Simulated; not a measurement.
# 1T-FeBrI bilayer (AA) in a perpendicular field, part 2 of 4

What dipole does a perpendicular field induce in the 1T-FeBrI bilayer (AA)? A positive field points along +c.

Plane-wave DFT, PBE-D3(BJ), built-in PAW (the session's first sound run).

So far. Step 2 (Relaxation): The lattice constant a goes from 3.576 to 3.827 Å.

## 3. Single point, field 0

A sawtooth potential applies the field, turning back in the middle of the vacuum. With the dipole correction the typed value is the field outside the slab. The induced dipole is small, so the SCF threshold is tight.

The cell differs from the one that the last finished run ended in (c 49.644 → 27.509 Å).

input.yaml reads:

```yaml
crystal:
  lattice:
    - [3.8273473779, 0.0, 0.0]
    - [-1.9136736889, 3.3145800583, 0.0]
    - [0.0, 0.0, 27.5090541369]
  atoms:
    - { symbol: I, position: [0.6666666667, 0.3333333333, 0.327165011], spin: 0.18 }
    - { symbol: Fe, position: [0.0, 0.0, 0.3883432774], spin: 3.41 }
    - { symbol: Br, position: [0.3333333333, 0.6666666667, 0.4406555916], spin: 0.14 }
    - { symbol: I, position: [0.6666666667, 0.3333333333, 0.5593674821], spin: -0.18 }
    - { symbol: Fe, position: [0.0, 0.0, 0.6204070477], spin: -3.43 }
    - { symbol: Br, position: [0.3333333333, 0.6666666667, 0.672834989], spin: -0.15 }
magnetization:
  spin_polarized: true
kpoints:
  mp_grid: { grid: [18, 18, 1] }
  band_path:
    path: [[0, 0, 0], [0.5, 0, 0], [0.33333333, 0.33333333, 0], [0, 0, 0]]
    npoints: 16
hamiltonian:
  xc: pbe
  dispersion: d3bj
scf:
  occupations: { method: fermi_dirac, width: 0.02585 }
  convergence: { dr2_threshold: 1.0e-10 }
efield:
  axis: 3
  dipole_correction: true
  ramp_position: 0.97
  ramp_width: 0.06
  amplitude: 0
output:
  dos: { projected: true, e_range: [-6, 5] }
  bader: true
  write_potential: true
  write_density: true
  volumetric_format: npy
  elf: true
```

Run with:

```console
dft run input.yaml --threads 4 --pin off --max-ram 12288MiB --backend cpu --events-out ev --progress --plain --runs-dir out
```

Numbers of over 12 decimals in the logs are rounded to 6 here.

Log:

```text
[...]
Crystal: 6 atoms, lattice volume = 348.981 Å³
Basis set: ecut = 420 eV, 6775 PW (Γ)
Bands: 53, of which v1, the nominal top of the filled ones, is band 40 counted from 1 (39 counted from 0)
Symmetry: 6 space group operations
k-points: 37 of 324 (time reversal used)
[...]
Starting moments: Σ|m| = 7.49 μB on 6 of 6 sites
[...]
SCF iter   1: F=—  HF=-29554.564186 eV  |F-HF|=—  |Δ(HF+E_count)|=         —  Δρ=1.52e-2 (↑1.52e-2 ↓1.50e-2)  dr2=7.89e-1  dr2_m=5.49e-1  M=-0.002 μB ∫|m|=7.964 μB  β_m=0.30  ethr=9.51e-4  p=-0.000 e·Å  D=-6.03e-6 V/Å  ΔV_dip=0.00 eV  dr2_dipole=1.43e-2  V_vac-E_F(+/−)=4.95/4.95 eV  ⟨swp⟩=3.8  Hψ=25817  notcnv=0  defer=4
[...]
efield: sawtooth ramp at fractional position 0.9700 (set: `efield.ramp_position`, or a place that a band, a saddle search or an elastic batch's reference lends), width 0.0600; the density the first Hamiltonian is built on has a dipole p = -0.000 e·Å; the dipole correction subtracts the counter field D = -6.03e-6 V/Å, which shifts the + side's vacuum level by +0.00 eV against the − side's; the planar-averaged density in the ramp window peaks in size at 1.6e-5 e/Å³
[...]
SCF iter   2: F=—  HF=-29555.366416 eV  |F-HF|=—  |Δ(HF+E_count)|=   8.02e-1  Δρ=1.01e-2 (↑1.01e-2 ↓1.01e-2)  dr2=1.18e-1  dr2_m=2.76e-1  M=-0.015 μB ∫|m|=7.973 μB  β_m=0.48  ethr=9.51e-4  p=-0.016 e·Å  D=-8.29e-3 V/Å  ΔV_dip=0.23 eV  dr2_dipole=6.66e-4  V_vac-E_F(+/−)=4.73/4.50 eV  ⟨swp⟩=4.2  Hψ=7796  notcnv=0  defer=135
density mixer auto → msr1: a metal under ldos (density of states about μ 1.20 of a free-electron gas's, 72 screened modes)
SCF iter   3: F=—  HF=-29556.204175 eV  |F-HF|=—  |Δ(HF+E_count)|=   8.38e-1  Δρ=3.91e-3 (↑3.91e-3 ↓3.87e-3)  dr2=6.58e-2  dr2_m=2.51e-2  M=-0.027 μB ∫|m|=7.988 μB  β_m=0.64  ethr=1.47e-4  p=-0.020 e·Å  D=-1.05e-2 V/Å  ΔV_dip=0.29 eV  dr2_dipole=3.38e-4  V_vac-E_F(+/−)=4.88/4.59 eV  ⟨swp⟩=3.7  Hψ=8219  notcnv=0  defer=475
[...]
SCF iter  16: F=-29556.300485 eV  HF=-29556.300485 eV  |F-HF|=6.55e-11  |Δ(HF+E_count)|=  5.82e-11  Δρ=4.93e-8 (↑4.93e-8 ↓4.78e-8)  dr2=7.35e-11  dr2_m=3.58e-12  M=-0.040 μB ∫|m|=8.002 μB  ethr=1.00e-12  p=-0.031 e·Å  D=-1.63e-2 V/Å  ΔV_dip=0.45 eV  dr2_dipole=1.97e-11  V_vac-E_F(+/−)=5.21/4.76 eV  ⟨swp⟩=13.3  Hψ=17054  notcnv=0
[...]
SCF 1 converged in 16 iterations: F = -29556.300485 eV  dr2 = 7.35e-11
[...]
NSCF: frozen V_eff on 49 k-points
efield: sawtooth ramp at fractional position 0.9700 (kept from the solve that this one continues, or follows in the run), width 0.0600; the density the first Hamiltonian is built on has a dipole p = -0.031 e·Å; the dipole correction subtracts the counter field D = -1.63e-2 V/Å, which shifts the + side's vacuum level by +0.45 eV against the − side's; the planar-averaged density in the ramp window peaks in size at 1.5e-5 e/Å³
SCF converged after 16 iterations
Magnetization: -0.0397 μB (39.9801 up, 40.0199 down)
Absolute magnetization: 8.0023 μB (∫|ρ↑−ρ↓|, with the PAW one-centre terms)
[...]
Per-site moments (μB) at R_I (Å): [(0.176104, 1.145771), (3.410406, 1.087762), (0.135589, 1.087762), (-0.180403, 1.144818), (-3.431655, 1.088479), (-0.145900, 1.088479)]
Free energy (F): -29556.300485 eV
[...]
Internal energy: -29556.290385 eV  (E = F + TS)
E sigma→0 (E₀):  -29556.295435 eV
Entropy (-TS):   -0.010100 eV (-1.683 meV/atom)
Fermi energy:    0.888028 eV
Dipole field:    D = -0.016252 V/Å  (p = -0.031344 e·Å, saw-weighted, corrected)
Work function:   Φ+ = 5.2105 eV   Φ− = 4.7635 eV
Levels:          The Fermi level and band energies are counted from a zero that moves with the ramp; work functions are not
[...]
--- Band table (eV; the first three rows and the last of 74) ---
  k-point 0 ↑: bands = [... 36 lower, -0.2723, 0.5541, 0.5541, 0.5911, 0.5911, 1.1785, 2.4630, 2.4630, ... 9 higher]
  k-point 1 ↑: bands = [... 36 lower, -0.3422, 0.3979, 0.5271, 0.6212, 0.6447, 1.2179, 2.3706, 2.4432, ... 9 higher]
  k-point 2 ↑: bands = [... 36 lower, -0.5067, 0.0247, 0.4571, 0.6467, 0.7609, 1.2988, 2.1842, 2.3932, ... 9 higher]
  k-point 36 ↓: bands = [... 36 lower, -1.6230, -0.5836, -0.1650, 1.0142, 1.0870, 1.2376, 1.9473, 2.2657, ... 9 higher]
--- Bader charges: 6 sites ---
  site symbol  charge [e]  shift [e]    m [muB]
     0      I     -0.4190     0.0010     0.2893
     1     Fe      0.9568     0.0023     3.4764
     2     Br     -0.5606     0.0013     0.1884
     3      I     -0.3972     0.0010    -0.2850
     4     Fe      0.9674     0.0023    -3.4976
     5     Br     -0.5475     0.0013    -0.2111
  estimated error of the sums over rays = 4.8e-4 e
```

Wall time 2.1 min (4 threads of Arm Neoverse V1, shared host); peak memory 1.8 GiB; 8.1 min of CPU time.

The column dr2 measures how far the density is from self-consistency, as an energy; F and HF (Harris–Foulkes) agree once it is small.

This step gave:

```yaml
energy_at_zero_smearing: -29556.2954 eV
total_moment: -0.03970 μB
site_moments: 0.1761, 3.410, 0.1356, -0.1804, -3.432, -0.1459 μB
work_function_upper_face: 5.211 eV
work_function_lower_face: 4.763 eV
dipole_along_the_normal: -0.03134 e·Å
step_between_the_vacuum_levels: 0.4471 eV
```

Running mean over a fixed 2.7 Å (it still follows the layers) of the planar mean; the ramp of the sawtooth is left out. The electron's electrostatic potential energy less the Fermi level by z:

```
z (Å)  electron's electrostatic potential energy less the Fermi level (eV)
    4                                                                 4.76
    6                                                                 4.70
    8                                                                0.966
   10                                                                -4.44
   12                                                                -4.58
   14                                                                 1.15
   16                                                                -4.02
   18                                                                -5.86
   20                                                                 2.53
   22                                                                 5.20
   24                                                                 5.21
```

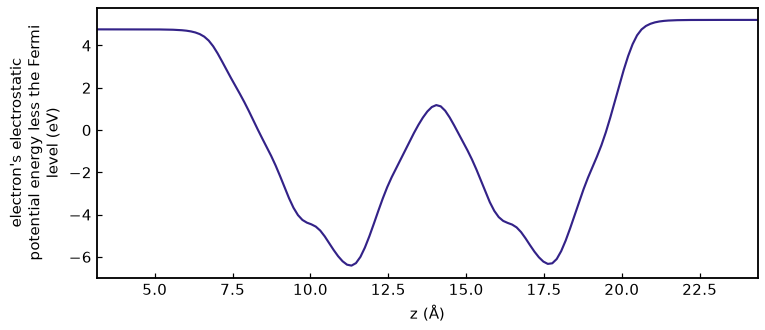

Electron's electrostatic potential energy less the Fermi level, plotted against z.

The density of states has structure finer than the step of the table below, so its rows give means over 0.5 eV, whole bins alone (the curve runs from -6 to 1.99 eV). Peaks (eV: height): total -4.98: 17.0, -4.35: 17.4, -4.29: 18.5, -3.02: 25.7, -2.77: 15.9, 0.20: 22.6, 0.53: 27.1; up -4.98: 12.4, -4.37: 12.1, -4.29: 8.04, -3.02: 13.6, -2.75: 11.3, 0.20: 9.00, 0.53: 8.73; down -4.92: 9.03, -4.29: 10.4, -3.63: 10.00, -3.02: 12.1, 0.20: 13.6, 0.53: 18.3, 1.42: 8.40.

The density of states by energy, zero at the Fermi level; means over each step; values in states/eV a cell:

```
energy (eV)  total    up  down
       -5.5   3.68  1.78  1.91
       -5.0   6.78  3.22  3.56
       -4.5   9.05  4.77  4.27
       -4.0   5.15  2.36  2.80
       -3.5   8.64  4.17  4.47
       -3.0   12.0  6.25  5.80
       -2.5   9.34  4.72  4.61
       -2.0   4.23  2.09  2.14
       -1.5   2.70  1.51  1.19
       -1.0   4.41  2.08  2.32
       -0.5   2.78  1.27  1.51
        0.0   6.38  3.04  3.33
        0.5   4.09  1.70  2.39
        1.0   3.23  1.75  1.48
        1.5   4.79  2.37  2.41
```

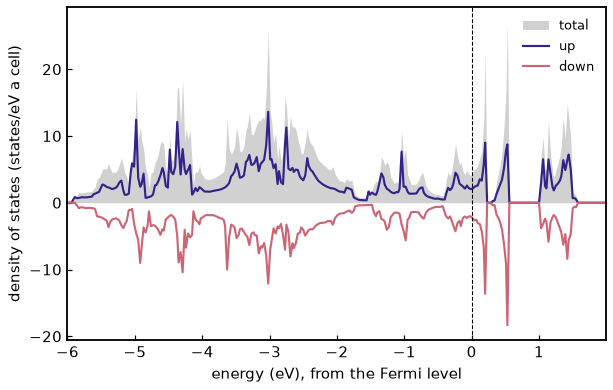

Density of states, plotted against energy. Down spins are drawn negative.

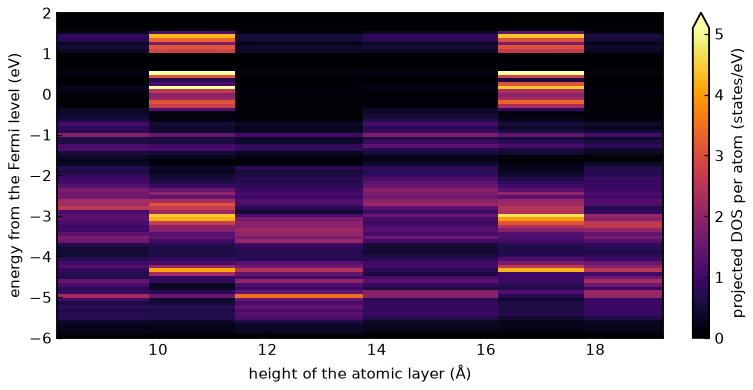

Projected DOS per atom over height of the atomic layer and energy from the Fermi level. Layers: I Fe Br I Fe Br from below.

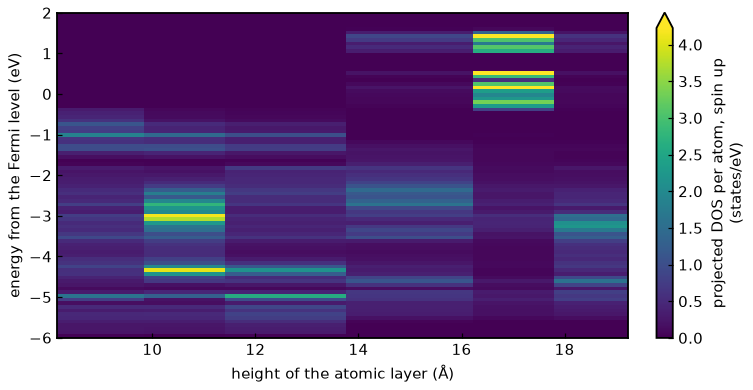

Projected DOS per atom, spin up over height of the atomic layer and energy from the Fermi level. Layers: I Fe Br I Fe Br from below.

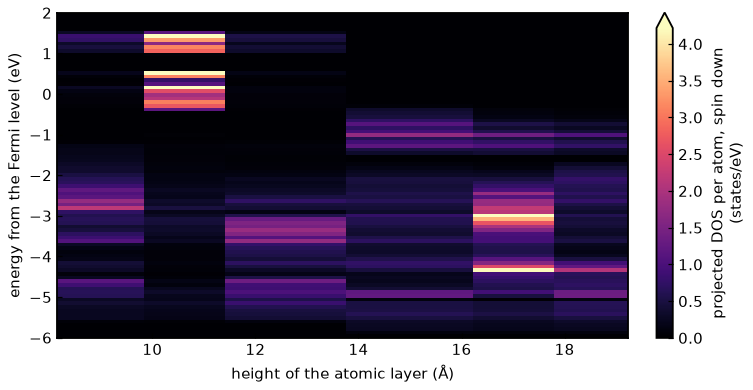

Projected DOS per atom, spin down over height of the atomic layer and energy from the Fermi level. Layers: I Fe Br I Fe Br from below.

Deep bands are left out, so band numbers here count from the lowest band kept and differ from the log's. Electronic bands along the path, in eV, zero at the Fermi level; # counts the bands kept:

```
point  up #16  up #18  up #19  up #20  down #16  down #18  down #19  down #20
    Γ   -0.33   -0.30   -0.30    0.29     -0.32     -0.31     -0.31      0.28
    M   -1.06   -0.39    0.21    0.50     -1.01     -0.41      0.21      0.50
    K   -1.56    0.14    0.22    0.36     -1.47      0.13      0.20      0.35
    Γ   -0.33   -0.30   -0.30    0.29     -0.32     -0.31     -0.31      0.28
```

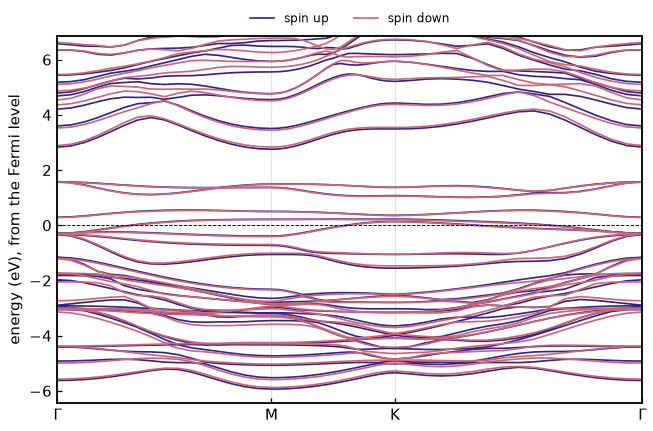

Electronic bands along the path; the two colours are the two spins.

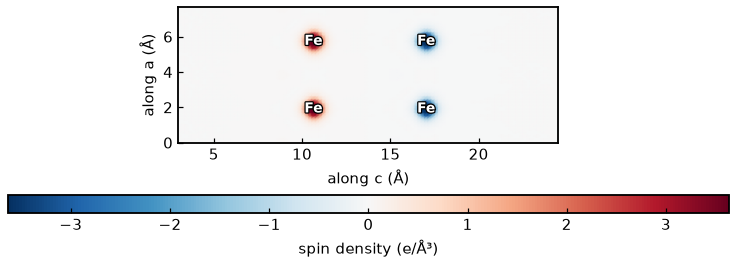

Spin density in the ca plane at fractional y = 0.000, with atoms of Fe within 0.2 Å of it. The map starts off the cell's origin, so that atoms lie inside it. The far vacuum is left out of the map.

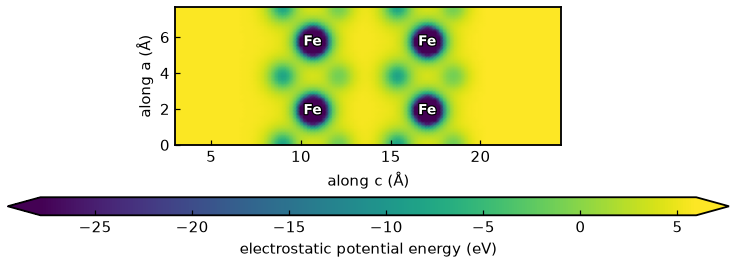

Electrostatic potential energy in the ca plane at fractional y = 0.000, with atoms of Fe within 0.2 Å of it. With pseudopotentials it is smooth inside the atoms' cores, unlike the true potential. The map starts off the cell's origin, so that atoms lie inside it. The far vacuum is left out of the map.

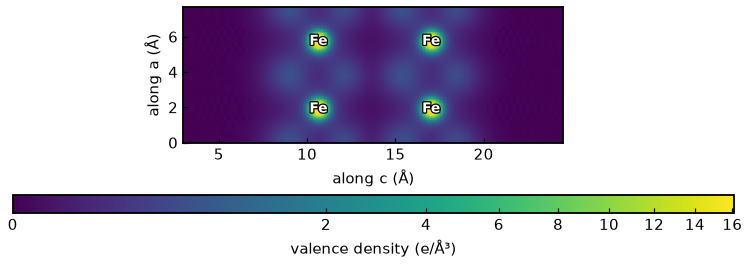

Valence density in the ca plane at fractional y = 0.000, with atoms of Fe within 0.2 Å of it. It is the smooth field of the valence electrons, not physical close to the nuclei. The map starts off the cell's origin, so that atoms lie inside it. The colour scale is stretched toward low values. The far vacuum is left out of the map.

The work function of the upper face is 5.21 eV.

## 4. Single point, field 0.1 V/Å

input.yaml: that of step 3 with these lines changed.

```diff
@@ -28,8 +28,6 @@
   dipole_correction: true
-  ramp_position: 0.97
-  ramp_width: 0.06
-  amplitude: 0
+  ramp_position: 0.96
+  ramp_width: 0.0731
+  amplitude: 0.1
 output:
-  dos: { projected: true, e_range: [-6, 5] }
-  bader: true
   write_potential: true
@@ -37,2 +35 @@
   volumetric_format: npy
-  elf: true
```

Log:

```text
[...]
Crystal: 6 atoms, lattice volume = 348.981 Å³
Basis set: ecut = 420 eV, 6775 PW (Γ)
Bands: 53, of which v1, the nominal top of the filled ones, is band 40 counted from 1 (39 counted from 0)
Symmetry: 6 space group operations
k-points: 37 of 324 (time reversal used)
[...]
Starting moments: Σ|m| = 7.49 μB on 6 of 6 sites
[...]
k-point 1 ↑: bands = [... 36 lower, -0.3384, 0.3850, 0.5140, 0.6216, 0.6451, 1.2181, 2.3698, 2.4422, ... 9 higher]
  k-point 2 ↑: bands = [... 36 lower, -0.5038, 0.0127, 0.4441, 0.6472, 0.7617, 1.2993, 2.1836, 2.3921, ... 9 higher]
  k-point 36 ↓: bands = [... 36 lower, -1.6261, -0.5791, -0.1618, 1.0097, 1.0814, 1.2347, 1.9448, 2.2624, ... 9 higher]
[key lines of the parts left out:]
SCF converged after 16 iterations
Magnetization: -0.0528 μB (39.9736 up, 40.0264 down)
Free energy (F): -29556.301338 eV
Fermi energy:    0.885668 eV
Dipole field:    D = 0.025107 V/Å  (p = 0.048421 e·Å, saw-weighted, corrected)
```

It took 1.9 min on 4 threads; peak memory 1.8 GiB.

The dipole is 0.0484 e·Å, 0.0798 e·Å from its value without field.

## 5. Single point, field -0.1 V/Å

input.yaml: that of step 4 with these lines changed.

```diff
@@ -30,3 +30,3 @@
   ramp_width: 0.0731
-  amplitude: 0.1
+  amplitude: -0.1
 output:
```

Log:

```text
[...]
Crystal: 6 atoms, lattice volume = 348.981 Å³
Basis set: ecut = 420 eV, 6775 PW (Γ)
Bands: 53, of which v1, the nominal top of the filled ones, is band 40 counted from 1 (39 counted from 0)
Symmetry: 6 space group operations
k-points: 37 of 324 (time reversal used)
[...]
Starting moments: Σ|m| = 7.49 μB on 6 of 6 sites
[...]
k-point 1 ↑: bands = [... 36 lower, -0.3434, 0.4133, 0.5427, 0.6233, 0.6467, 1.2201, 2.3739, 2.4466, ... 9 higher]
  k-point 2 ↑: bands = [... 36 lower, -0.5071, 0.0393, 0.4726, 0.6486, 0.7626, 1.3009, 2.1873, 2.3967, ... 9 higher]
  k-point 36 ↓: bands = [... 36 lower, -1.6174, -0.5854, -0.1657, 1.0212, 1.0950, 1.2430, 1.9523, 2.2715, ... 9 higher]
[key lines of the parts left out:]
SCF converged after 17 iterations
Magnetization: -0.0266 μB (39.9867 up, 40.0133 down)
Free energy (F): -29556.307608 eV
Fermi energy:    0.892829 eV
Dipole field:    D = -0.057601 V/Å  (p = -0.111089 e·Å, saw-weighted, corrected)
```

It took 1.9 min on 4 threads; peak memory 1.8 GiB; 7.6 min of CPU time.

The dipole is -0.111 e·Å, -0.0797 e·Å from its value without field.

## 6. Single point, field 0.2 V/Å

input.yaml: that of step 5 with these lines changed.

```diff
@@ -30,3 +30,3 @@
   ramp_width: 0.0731
-  amplitude: -0.1
+  amplitude: 0.2
 output:
```

Log:

```text
[...]
Crystal: 6 atoms, lattice volume = 348.981 Å³
Basis set: ecut = 420 eV, 6775 PW (Γ)
Bands: 53, of which v1, the nominal top of the filled ones, is band 40 counted from 1 (39 counted from 0)
Symmetry: 6 space group operations
k-points: 37 of 324 (time reversal used)
[...]
Starting moments: Σ|m| = 7.49 μB on 6 of 6 sites
[...]
k-point 1 ↑: bands = [... 36 lower, -0.3368, 0.3699, 0.4988, 0.6198, 0.6434, 1.2161, 2.3668, 2.4391, ... 9 higher]
  k-point 2 ↑: bands = [... 36 lower, -0.5031, -0.0015, 0.4291, 0.6456, 0.7603, 1.2976, 2.1807, 2.3889, ... 9 higher]
  k-point 36 ↓: bands = [... 36 lower, -1.6313, -0.5767, -0.1608, 1.0031, 1.0738, 1.2297, 1.9401, 2.2570, ... 9 higher]
[key lines of the parts left out:]
SCF converged after 17 iterations
Magnetization: -0.0659 μB (39.9670 up, 40.0330 down)
Free energy (F): -29556.310170 eV
Fermi energy:    0.881114 eV
Dipole field:    D = 0.066482 V/Å  (p = 0.128218 e·Å, saw-weighted, corrected)
```

Elapsed: 1.9 min, on 4 threads; peak memory 1.8 GiB.

The dipole is 0.128 e·Å, 0.160 e·Å from its value without field.

## 7. Single point, field -0.2 V/Å

input.yaml: that of step 6 with these lines changed.

```diff
@@ -30,3 +30,3 @@
   ramp_width: 0.0731
-  amplitude: 0.2
+  amplitude: -0.2
 output:
```

Log:

```text
[...]
Crystal: 6 atoms, lattice volume = 348.981 Å³
Basis set: ecut = 420 eV, 6775 PW (Γ)
Bands: 53, of which v1, the nominal top of the filled ones, is band 40 counted from 1 (39 counted from 0)
Symmetry: 6 space group operations
k-points: 37 of 324 (time reversal used)
[...]
Starting moments: Σ|m| = 7.49 μB on 6 of 6 sites
[...]
k-point 1 ↑: bands = [... 36 lower, -0.3468, 0.4267, 0.5562, 0.6233, 0.6466, 1.2202, 2.3750, 2.4479, ... 9 higher]
  k-point 2 ↑: bands = [... 36 lower, -0.5096, 0.0517, 0.4859, 0.6484, 0.7622, 1.3007, 2.1882, 2.3981, ... 9 higher]
  k-point 36 ↓: bands = [... 36 lower, -1.6139, -0.5893, -0.1685, 1.0261, 1.1008, 1.2463, 1.9552, 2.2751, ... 9 higher]
[key lines of the parts left out:]
SCF converged after 17 iterations
Magnetization: -0.0135 μB (39.9932 up, 40.0068 down)
Free energy (F): -29556.322704 eV
Fermi energy:    0.895447 eV
Dipole field:    D = -0.098944 V/Å  (p = -0.190823 e·Å, saw-weighted, corrected)
```

Run time: 1.9 min. Hardware: 4 threads; peak memory 1.8 GiB; 7.6 min of CPU time.

The dipole is -0.191 e·Å, -0.159 e·Å from its value without field.

## 8. Single point, field 0.35 V/Å

input.yaml: that of step 7 with these lines changed.

```diff
@@ -28,6 +28,8 @@
   dipole_correction: true
-  ramp_position: 0.96
-  ramp_width: 0.0731
-  amplitude: -0.2
+  ramp_position: 0.9387
+  ramp_width: 0.1157
+  amplitude: 0.35
 output:
+  dos: { projected: true, e_range: [-6, 5] }
+  bader: true
   write_potential: true
@@ -35 +37,2 @@
   volumetric_format: npy
+  elf: true
```

Log:

```text
[...]
Crystal: 6 atoms, lattice volume = 348.981 Å³
Basis set: ecut = 420 eV, 6775 PW (Γ)
Bands: 53, of which v1, the nominal top of the filled ones, is band 40 counted from 1 (39 counted from 0)
Symmetry: 6 space group operations
k-points: 37 of 324 (time reversal used)
[...]
Starting moments: Σ|m| = 7.49 μB on 6 of 6 sites
[...]
--- Bader charges: 6 sites ---
  site symbol  charge [e]  shift [e]    m [muB]
     0      I     -0.4381     0.0010     0.2797
     1     Fe      0.9523     0.0023     3.4655
     2     Br     -0.5604     0.0013     0.1860
     3      I     -0.3967     0.0010    -0.2882
     4     Fe      0.9739     0.0023    -3.5095
     5     Br     -0.5308     0.0013    -0.2190
  estimated error of the sums over rays = 4.5e-4 e
[key lines of the parts left out:]
SCF converged after 18 iterations
Magnetization: -0.0856 μB (39.9572 up, 40.0428 down)
Free energy (F): -29556.338385 eV
Fermi energy:    0.873051 eV
Dipole field:    D = 0.128595 V/Å  (p = 0.248008 e·Å, saw-weighted, corrected)
```

It took 2.2 min on 4 threads; peak memory 1.8 GiB; 8.6 min of CPU time.

The dipole is 0.248 e·Å, 0.279 e·Å from its value without field.

(Part 2 of 4 ends here.)

[Logs are printed without paths, hosts, clocks, repeated set-up lines and the standing remarks that a program may print on its own settings, such as how far it seeks lower states.]

[Hosts, paths, dates, database ids (printed as entryN), source tags and the programs' standing remarks are cut or masked in the printed files.]

[Maps of the electrostatic potential energy from the program leave out the sawtooth potential of an applied field or a dipole correction, so their vacuum need not be flat; planar profiles and work functions include it.]
